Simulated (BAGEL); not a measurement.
**SiH3O2 (SMILES [O][SiH2]O): UHF/3-21G (density fitting with qzvpp-jkfit)**

What is the vertical ionisation energy of SiH3O2 at UHF/3-21G (density fitting with qzvpp-jkfit)? 

Program for the calculation: BAGEL 1.2.2.

1 further run of the same task is left out (set aside as unsound or not needed). Runs told in other sessions of the task aren't counted.

### Step 1. The system as given

SiH3O2: 6 atoms, total charge 0, spin state doublet. SMILES: `[O][SiH2]O`. Geometry: relaxed at PBE0-D4/def2-TZVP. This is one conformer, not always the lowest.

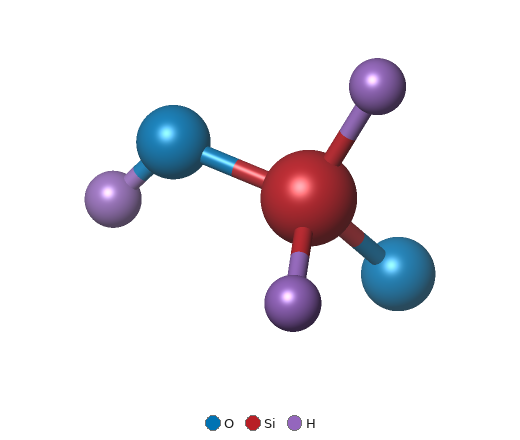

Viewed from a chosen angle; oxygen blue, silicon red, hydrogen purple.

### Step 2. A single-point energy at UHF/3-21G (density fitting with qzvpp-jkfit)

Contents of job.json:

```json
{ "bagel": [

{
  "title": "molecule",
  "basis": "3-21g",
  "df_basis": "qzvpp-jkfit",
  "angstrom": true,
  "geometry": [
    { "atom": "O", "xyz": [   -1.671900,   -0.490300,    0.111200 ] },
    { "atom": "Si", "xyz": [   -0.205500,    0.160400,   -0.263400 ] },
    { "atom": "O", "xyz": [    0.949700,    0.110200,    0.888500 ] },
    { "atom": "H", "xyz": [    0.117000,   -0.700300,   -1.441700 ] },
    { "atom": "H", "xyz": [   -0.353500,    1.594200,   -0.594000 ] },
    { "atom": "H", "xyz": [    1.206400,   -0.738300,    1.253100 ] }
  ]
},
{ "title": "uhf", "charge": 0, "nopen": 1 },
{ "title": "print", "file": "orbitals.molden", "orbitals": true }

]}
```

Launch:

```console
$ BAGEL_NUM_THREADS=1 BAGEL job.json > job.out
```

The log of the run:

```text
* using 1 threads per process

  ===============================================================
  ===============================================================

  *** Geometry ***

  { "atom" : "O", "xyz" : [     -3.159433,     -0.926533,      0.210138 ] },
  { "atom" : "Si", "xyz" : [     -0.388339,      0.303112,     -0.497754 ] },
  { "atom" : "O", "xyz" : [      1.794673,      0.208248,      1.679022 ] },
  { "atom" : "H", "xyz" : [      0.221098,     -1.323375,     -2.724418 ] },
  { "atom" : "H", "xyz" : [     -0.668018,      3.012601,     -1.122497 ] },
  { "atom" : "H", "xyz" : [      2.279766,     -1.395185,      2.368016 ] },

  Number of auxiliary basis functions:      336

  Since a DF basis is specified, we compute 2- and 3-index integrals:
    o Being stored without compression. Storage requirement is 0.004 GB

  Number of basis functions:       37
  Number of electrons      :       33

    * METHOD: MOLECULE                             0.07

  *** Open-shell HF ***

  === Nuclear Repulsion ===
   110.7352561262

      * DIIS with orbital gradients will be used.

  === UHF iteration (3-21g) ===
      0       -437.61576979          0.09615177           0.02
      1       -437.74295667          0.09047844           0.02
      2       -437.89175165          0.06815355           0.02
      3       -438.04136875          0.00913528           0.02
      4       -438.05402024          0.00417628           0.02
      5       -438.05610515          0.00125801           0.02
      6       -438.05650808          0.00047608           0.02
      7       -438.05667841          0.00037451           0.02
      8       -438.05679403          0.00027603           0.02
      9       -438.05681363          0.00020123           0.02
     10       -438.05684199          0.00013846           0.02
     11       -438.05687062          0.00012576           0.02
     12       -438.05688447          0.00011544           0.02
     13       -438.05689639          0.00010470           0.02
     14       -438.05691235          0.00009121           0.02
     15       -438.05694335          0.00006205           0.02
     16       -438.05695988          0.00002323           0.02
     17       -438.05696151          0.00001404           0.02
     18       -438.05696167          0.00001026           0.02
     19       -438.05696173          0.00000397           0.02
     20       -438.05696177          0.00000303           0.02
     21       -438.05696178          0.00000234           0.02
     22       -438.05696177          0.00000173           0.02
     23       -438.05696178          0.00000109           0.02
     24       -438.05696178          0.00000056           0.02
     25       -438.05696178          0.00000044           0.02
     26       -438.05696178          0.00000041           0.02
     27       -438.05696178          0.00000038           0.02
     28       -438.05696178          0.00000035           0.02
     29       -438.05696178          0.00000026           0.02
     30       -438.05696178          0.00000013           0.02
     31       -438.05696178          0.00000009           0.02
     32       -438.05696178          0.00000006           0.02
     33       -438.05696178          0.00000004           0.02
     34       -438.05696178          0.00000003           0.02
     35       -438.05696178          0.00000002           0.02
     36       -438.05696178          0.00000002           0.02
     37       -438.05696178          0.00000001           0.02
     38       -438.05696178          0.00000001           0.02
     39       -438.05696178          0.00000001           0.02
     40       -438.05696178          0.00000001           0.02
    * SCF iteration converged.

    * S^2 (UHF) is 0.7546

    * Permanent dipole moment:
           (   -0.499714,     0.391243,     0.091292) a.u.

    * METHOD: UHF                                  0.97

    * METHOD: PRINT                                0.00

  ===============================================================
```

It took 1.2 s on 1 thread of Arm Neoverse V2, shared host.

### Step 3. The singlet cation, same level

Contents of job.json:

```json
{ "bagel" : [

{
  "title" : "molecule",
  "basis" : "3-21g",
  "df_basis" : "qzvpp-jkfit",
  "angstrom" : true,
  "geometry" : [
    { "atom" : "O", "xyz" : [   -1.671900,   -0.490300,    0.111200 ] },
    { "atom" : "Si", "xyz" : [   -0.205500,    0.160400,   -0.263400 ] },
    { "atom" : "O", "xyz" : [    0.949700,    0.110200,    0.888500 ] },
    { "atom" : "H", "xyz" : [    0.117000,   -0.700300,   -1.441700 ] },
    { "atom" : "H", "xyz" : [   -0.353500,    1.594200,   -0.594000 ] },
    { "atom" : "H", "xyz" : [    1.206400,   -0.738300,    1.253100 ] }
  ]
},
{ "title" : "hf", "charge" : 1 },
{ "title" : "print", "file" : "orbitals.molden", "orbitals" : true }

]}
```

Launch:

```console
$ BAGEL_NUM_THREADS=1 BAGEL job.json > job.out
```

The log of the run:

```text
* using 1 threads per process

  ===============================================================
  ===============================================================

  *** Geometry ***

  { "atom" : "O", "xyz" : [     -3.159433,     -0.926533,      0.210138 ] },
  { "atom" : "Si", "xyz" : [     -0.388339,      0.303112,     -0.497754 ] },
  { "atom" : "O", "xyz" : [      1.794673,      0.208248,      1.679022 ] },
  { "atom" : "H", "xyz" : [      0.221098,     -1.323375,     -2.724418 ] },
  { "atom" : "H", "xyz" : [     -0.668018,      3.012601,     -1.122497 ] },
  { "atom" : "H", "xyz" : [      2.279766,     -1.395185,      2.368016 ] },

  Number of auxiliary basis functions:      336

  Since a DF basis is specified, we compute 2- and 3-index integrals:
    o Being stored without compression. Storage requirement is 0.004 GB

  Number of basis functions:       37
  Number of electrons      :       33

    * METHOD: MOLECULE                             0.06

  *** RHF ***

  === Nuclear Repulsion ===
   110.7352561262

      * DIIS with orbital gradients will be used.

  === RHF iteration (3-21g) ===
      0       -437.12154668          0.05488330           0.01
      1       -437.09487056          0.06120878           0.01
      2       -437.53238176          0.00917608           0.01
      3       -437.55138550          0.00699824           0.01
      4       -437.56228839          0.00222101           0.01
      5       -437.56539385          0.00046706           0.01
      6       -437.56547461          0.00026960           0.01
      7       -437.56550143          0.00015694           0.01
      8       -437.56550768          0.00010930           0.01
      9       -437.56551988          0.00008598           0.01
     10       -437.56553146          0.00005348           0.01
     11       -437.56553644          0.00002991           0.01
     12       -437.56553735          0.00002601           0.01
     13       -437.56553790          0.00002462           0.01
     14       -437.56553910          0.00002203           0.01
     15       -437.56554044          0.00001822           0.01
     16       -437.56554265          0.00000961           0.01
     17       -437.56554301          0.00000506           0.01
     18       -437.56554306          0.00000294           0.01
     19       -437.56554307          0.00000206           0.01
     20       -437.56554307          0.00000164           0.01
     21       -437.56554307          0.00000119           0.01
     22       -437.56554308          0.00000073           0.01
     23       -437.56554308          0.00000029           0.01
     24       -437.56554308          0.00000013           0.01
     25       -437.56554308          0.00000007           0.01
     26       -437.56554308          0.00000003           0.01
     27       -437.56554308          0.00000002           0.01
     28       -437.56554308          0.00000001           0.01
     29       -437.56554308          0.00000001           0.01
     30       -437.56554308          0.00000001           0.01
     31       -437.56554308          0.00000001           0.01
    * SCF iteration converged.

    * Permanent dipole moment:
           (    0.616462,     0.622944,     0.813131) a.u.

    * METHOD: HF                                   0.40

    * METHOD: PRINT                                0.00

  ===============================================================
```

Run time: 0.62 s. Hardware: 1 thread of Arm Neoverse V2, shared host.

### Step 4. Results

Level: UHF/3-21G (density fitting with qzvpp-jkfit).

| quantity | value |
| --- | --- |
| doublet SiH3O2: total energy | -438.05696 Eh |
| doublet SiH3O2: dipole moment | 1.63 D |
| doublet SiH3O2: ⟨S²⟩ | 0.755 |
| singlet cation: total energy | -437.56554 Eh |
| singlet cation: HOMO energy | -19.53 eV |
| singlet cation: LUMO energy | -10.76 eV |
| singlet cation: HOMO–LUMO gap | 8.77 eV |
| vertical ionisation energy (to the singlet cation) | 13.372 eV |

**Reading.** The vertical ionisation energy comes to 13.37 eV (1290 kJ/mol). Only the singlet of the ionised species was computed; a triplet could lie lower.
